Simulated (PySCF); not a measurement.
## Electronic structure of C3H7FOSi in real space

Input file:

```
{"job": {"kind": "uv", "xc": "CAM-B3LYP", "basis": "def2-SVPD", "nstates": 8, "ntriplets": 3}, "charge": 0, "multiplicity": 1}
C     -1.435589     0.550945    -0.706887
C     -0.742499     0.450156     0.643109
F     -1.685305     0.094116     1.610460
Si     0.680182    -0.839198     0.702670
C      2.023691    -0.248612    -0.543293
O      1.895718     0.696908    -1.278247
H     -0.713729     0.865375    -1.455235
H     -2.243977     1.278532    -0.666110
H     -1.853072    -0.411623    -0.993854
H     -0.391575     1.443655     0.951777
H      0.215774    -2.155031     0.259400
H      1.278757    -0.890535     2.036397
H      2.967234    -0.834203    -0.577914
```

Run with:

```sh
OMP_NUM_THREADS=1 python probes_run.py task.json out
```

Geometry: GFN2-xTB.

Method: CAM-B3LYP/def2-SVPD, SCF density, gas phase (PySCF).

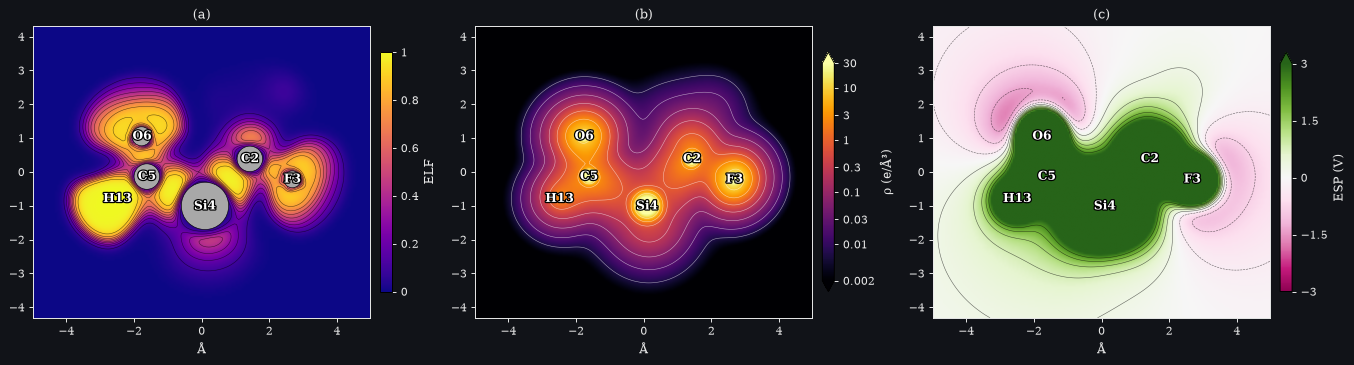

Figure 1. (a) electron localisation function; (b) total electron density; (c) electrostatic potential on the plane of atoms C2, Si4 and C5. Grey discs cover the atomic cores in the ELF map.

**Read the bonding off the picture.**

Atoms in the plane: C, F, Si, O and H. C–O (1.20 Å): the density is about 3.4 e/Å³ at the midpoint; the ELF peaks at about 0.85 between the atoms; a short, multiple covalent bond. C–F (1.40 Å): the density is about 2 e/Å³ at the midpoint, with its minimum of 1.5 e/Å³ about 0.5 Å from C; the ELF peaks at about 0.85 between the atoms: a shared but strongly polarised pair. C–Si (1.92 Å): ρ is about 0.95 e/Å³ halfway; the ELF peaks at about 1 between the atoms, as expected for a shared electron pair. C–H (1.11 Å): the density is about 2 e/Å³ at the midpoint; the ELF climbs to about 1 towards the hydrogen, as it does in any bond to H; a covalent bond by its length. The ELF also peaks beside F3 and O6, away from the bonds: lone-pair regions. In this plane, outside the dense part of the molecule, the potential is most negative (−1.7 V) near O6.

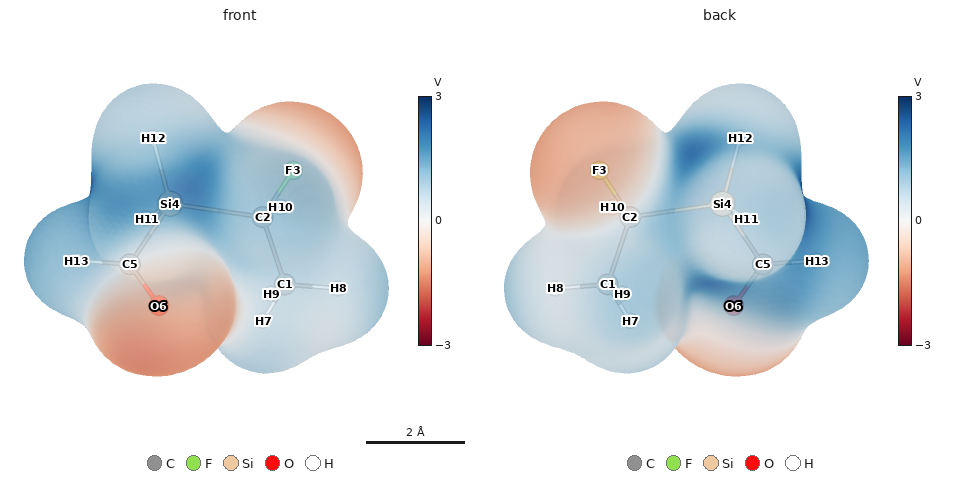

Figure 2. The electrostatic potential painted on the density surface at 0.004 e/bohr³, seen from the front and from behind; the colour scale runs from red (negative) to blue (positive).

**Describe the electrostatic potential map.**

The most negative region (about −1.5 V, or −35 kcal/mol for a unit charge) lies over O6, the most positive (about +2.6 V, or +60 kcal/mol for a unit charge) over Si4. O6 is a likely acceptor of a hydrogen bond.

The TDDFT CAM-B3LYP/def2-SVPD run behind this (13 atoms in its input) took 55 s of wall time on one thread of Arm Neoverse V1, with a peak memory of 0.82 GiB. The host was shared with other jobs, which can slow a run.
